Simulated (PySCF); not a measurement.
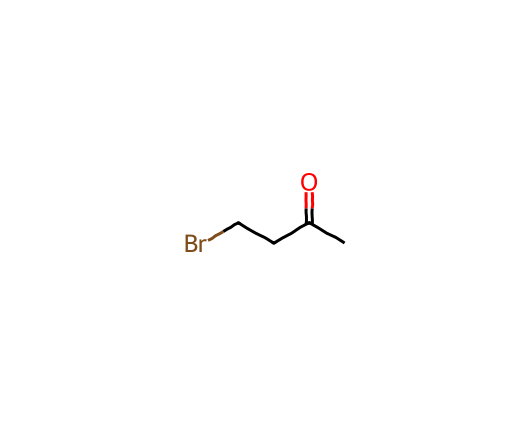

The picture comes from a calculation with PySCF.

Skeletal drawing of a molecule.

Write the SMILES.

Answer. CC(=O)CCBr

What is the molecular formula?

Answer. C4H7BrO.

The PBE0-D3(BJ)/def2-SVP geometry optimisation behind this (13 atoms in its input) took 44 s of wall time on one thread (processor not recorded).
